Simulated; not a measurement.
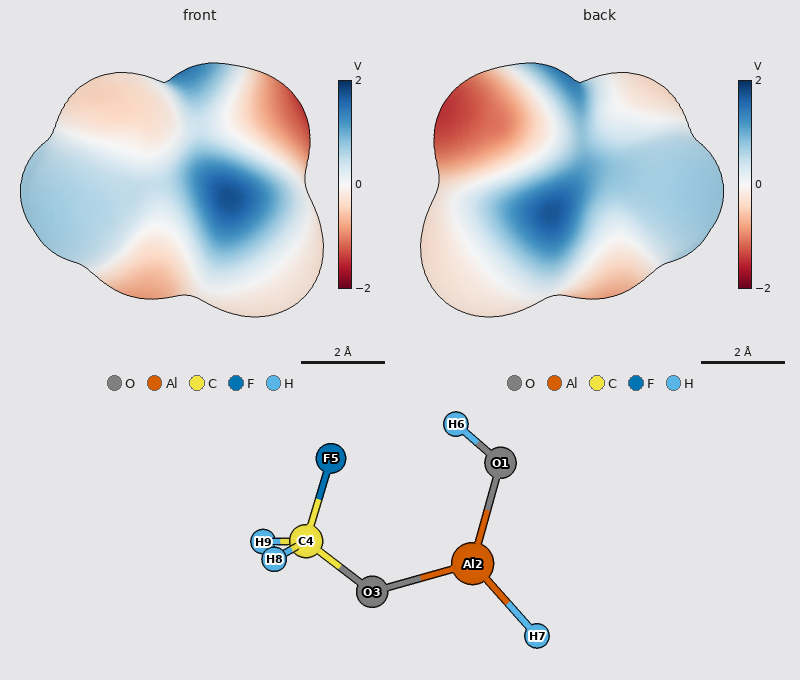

Figure 1: CH₄AlFO₂. The electrostatic potential painted on the density surface at 0.001 e/bohr³, seen from the front and from behind; the colour scale runs from red (negative) to blue (positive). The bare structure is drawn below in the same view.

All numbers below come from RKS PBE-D4/6-31G* in the program.

```xyz
9

O    -0.2719    0.8996    1.9640
Al    1.0254    0.2703    1.0251
O     0.7955   -0.3323   -0.5946
C    -0.3827   -0.4606   -1.2863
F    -1.5046   -0.3301   -0.4318
H    -1.1394    0.8067    1.5246
H     2.5032    0.2374    1.5839
H    -0.4535   -1.4659   -1.7441
H    -0.4836    0.3286   -2.0577
```

Q: Which sites attract a positive test charge, and which a negative one?

A: A positive charge is drawn to the negative regions and a negative charge to the positive ones. The most negative region (about −1.4 V) lies over O1, the most positive (about +1.7 V) over Al2. O1 is a likely acceptor of a hydrogen bond.

Cost: the PBE-D4/6-31G* relaxation behind this (9 atoms in its input) needed 97 s (wall time) on one thread of Arm Neoverse V1. The host was shared, so the time is rough. The program was a development build.
